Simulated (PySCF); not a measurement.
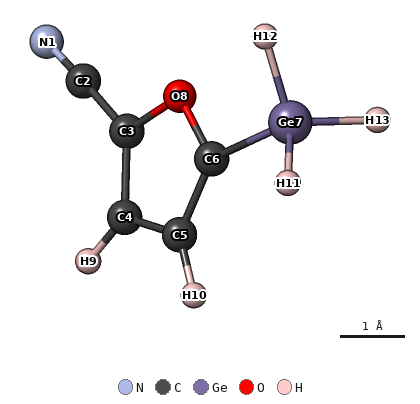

The structure as given in the input (ball-and-stick view, seen at a tilt; atoms are numbered from 1 in the order of the input). Sticks mark near contacts. Bond lengths as drawn: C–C 1.37 to 1.41 Å, C–Ge 1.94 Å, C–H 1.07 Å, C–N 1.15 Å, C–O 1.34 to 1.35 Å and Ge–H 1.49 Å.

# Spin–spin coupling calculation of C₅H₅GeNO

System: C₅H₅GeNO, SMILES N#Cc1cc[c]([GeH3])o1.
Method: OPBE/cc-pVDZ indirect spin-spin coupling, non-relativistic, gas phase (PySCF 2.14.0).

The geometry comes from this level: GFN2-xTB. It belongs to a series of runs on one base structure; here: OPBE/cc-pVDZ; aux def2-qzvpp-jkfit. Figures and captions count atoms from 1; the log counts them from 0 in places.

### Input file
```
{"job": {"kind": "j", "xc": "OPBE", "basis": "cc-pVDZ", "scf": {"aux": "def2-qzvpp-jkfit"}}, "charge": 0, "multiplicity": 1}
N      3.737251     1.205384     1.060797
C      2.749760     0.746222     0.700335
C      1.563879     0.155515     0.240427
C      1.391530    -1.005800    -0.479067
C      0.006640    -1.125616    -0.685471
C     -0.577715    -0.040172    -0.084022
Ge    -2.387783     0.605248     0.146598
O      0.367463     0.734528     0.476620
H      2.165310    -1.669456    -0.807981
H     -0.503341    -1.908785    -1.210602
H     -3.220879     0.140591    -0.996564
H     -2.336643     2.089755     0.204234
H     -2.959861     0.073072     1.416968
```

The first line tells a small driver script what to run in PySCF; the rest is the geometry in Å.

Machine: 1 CPU thread, shared host.

Command:
```bash
OMP_NUM_THREADS=1 python <driver script> task.json out
```

### Log
```
final grid: 118144 points
cycle   1  E = -2400.8296295800  dE =  7.727e-01  |g| = 5.663e-01  |ddm| = 7.774e+00
cycle   2  E = -2400.5499876210  dE =  2.796e-01  |g| = 1.241e+00  |ddm| = 2.574e+00
cycle   3  E = -2400.8737203834  dE = -3.237e-01  |g| = 3.534e-01  |ddm| = 1.837e+00
cycle   4  E = -2400.9021183814  dE = -2.840e-02  |g| = 9.094e-02  |ddm| = 5.419e-01
cycle   5  E = -2400.9039068832  dE = -1.789e-03  |g| = 2.428e-02  |ddm| = 1.567e-01
cycle   6  E = -2400.9040394542  dE = -1.326e-04  |g| = 8.873e-03  |ddm| = 5.390e-02
cycle   7  E = -2400.9040541222  dE = -1.467e-05  |g| = 5.033e-03  |ddm| = 1.972e-02
cycle   8  E = -2400.9040606067  dE = -6.485e-06  |g| = 1.027e-03  |ddm| = 8.244e-03
cycle   9  E = -2400.9040608740  dE = -2.672e-07  |g| = 2.298e-04  |ddm| = 1.846e-03
cycle  10  E = -2400.9040608818  dE = -7.862e-09  |g| = 1.418e-04  |ddm| = 4.998e-04
cycle  11  E = -2400.9040608871  dE = -5.283e-09  |g| = 4.186e-05  |ddm| = 2.719e-04
cycle  12  E = -2400.9040608876  dE = -4.843e-10  |g| = 1.047e-05  |ddm| = 8.309e-05
converged SCF energy = -2400.9040608876

Indirect spin-spin couplings (Hz)
  i      j    bonds     total        FC       PSO       DSO        SD
  0 N    1 C    1     -9.036    -6.097     1.417    -0.024    -4.333
  0 N    2 C    2      4.532     3.940     0.211     0.052     0.329
  0 N    3 C    3     -1.246    -0.952     0.087     0.031    -0.412
  0 N    4 C    4      0.176     0.216    -0.135     0.033     0.062
  0 N    5 C    4     -1.064    -0.329    -0.260     0.030    -0.505
  0 N    7 O    3      0.061     0.364    -0.263    -0.014    -0.026
  0 N    8 H    4      0.359     0.285     0.001     0.077    -0.003
  0 N   12 H    6     -0.171    -0.210    -0.040     0.074     0.005
  1 C    2 C    1    118.942   120.970    -2.391     0.363         -
  1 C    3 C    2      3.371     3.331     0.027     0.013         -
  1 C    4 C    3      4.087     4.043     0.104    -0.060         -
  1 C    5 C    3      3.264     3.188     0.128    -0.052         -
  1 C    7 O    2     -8.501    -8.633     0.160    -0.028         -
  1 C    8 H    3      1.170     1.098     0.020     0.051         -
  1 C   11 H    5     -0.210    -0.213     0.055    -0.053         -
  1 C   12 H    5     -0.805    -0.709     0.077    -0.173         -
  2 C    3 C    1     88.174    93.936    -6.088     0.327         -
  2 C    4 C    2      5.799     5.854    -0.107     0.052         -
  2 C    5 C    2      0.249     0.746    -0.556     0.059         -
  2 C    7 O    1     12.552     7.507     5.239    -0.194         -
  2 C    8 H    2      7.362     8.453    -0.848    -0.243         -
  2 C    9 H    3      5.268     5.531     0.217    -0.480         -
  2 C   10 H    4      1.073     1.374     0.128    -0.429         -
  2 C   11 H    4     -0.186    -0.081     0.121    -0.226         -
  2 C   12 H    4      0.952     1.147     0.117    -0.312         -
  3 C    4 C    1     76.602    80.917    -4.592     0.277         -
  3 C    5 C    2      1.371     1.396    -0.089     0.064         -
  3 C    7 O    2     -0.726    -2.031     1.308    -0.003         -
  3 C    8 H    1    157.325   156.516    -0.186     0.995         -
  3 C    9 H    2      3.162     4.028    -0.534    -0.332         -
  3 C   10 H    4     -0.546    -0.364     0.103    -0.285         -
  3 C   11 H    4      0.167     0.415     0.119    -0.367         -
  3 C   12 H    4     -1.069    -0.854     0.099    -0.314         -
  4 C    5 C    1     71.839    77.873    -6.404     0.371         -
  4 C    7 O    2      2.405     1.153     1.261    -0.009         -
  4 C    8 H    2      2.381     3.239    -0.513    -0.345         -
  4 C    9 H    1    157.158   156.104    -0.025     1.078         -
  4 C   10 H    3     -0.180    -0.062    -0.097    -0.021         -
  4 C   11 H    3      2.162     2.604     0.143    -0.586         -
  4 C   12 H    3      1.387     1.667     0.043    -0.323         -
  5 C    7 O    1     22.853    16.682     6.388    -0.217         -
  5 C    8 H    3      5.607     5.811     0.229    -0.432         -
  5 C    9 H    2      8.104     9.126    -0.939    -0.083         -
  5 C   10 H    2      2.446     3.016    -0.138    -0.433         -
  5 C   11 H    2     -3.251    -2.709    -0.116    -0.425         -
  5 C   12 H    2     -1.273    -0.734    -0.076    -0.463         -
  7 O    8 H    3     -0.842    -1.233     0.092     0.300         -
  7 O    9 H    3     -1.285    -1.681     0.104     0.292         -
  7 O   10 H    3     -5.461    -5.849     0.003     0.385         -
  7 O   11 H    3     -0.416    -0.390     0.095    -0.121         -
  7 O   12 H    3     -0.228    -0.393     0.020     0.145         -
  8 H    9 H    3      1.804     2.008     0.658    -0.862         -
  8 H   10 H    5     -0.467     0.002     0.542    -1.010         -
  8 H   11 H    5     -0.258     0.485     0.670    -1.413         -
  8 H   12 H    5     -0.414     0.202     0.581    -1.196         -
  9 H   10 H    4      0.632     0.048    -0.261     0.845         -
  9 H   11 H    4     -1.814     0.023     0.605    -2.442         -
  9 H   12 H    4     -1.508    -0.759     0.252    -1.001         -
 10 H   11 H    2     -5.031    -0.435     0.647    -5.243         -
 10 H   12 H    2     -4.331    -0.120     0.639    -4.849         -
 11 H   12 H    2     -4.268     0.036     0.627    -4.932         -
```

### Results in brief

```csv
quantity,value
outcome,converged
total energy,−2400.904061 hartree
HOMO,−6.11 eV
LUMO,−2.11 eV
dipole moment,4.41 D
wall time,27 s
peak memory,0.68 GiB
```

### Remarks

Settings chosen away from the usual ones: OPBE/cc-pVDZ; aux def2-qzvpp-jkfit. Spin–orbit coupling is left out, which matters for the heavy atoms.

Hardware used: one thread of Arm Neoverse V2. The machine was shared with other jobs.
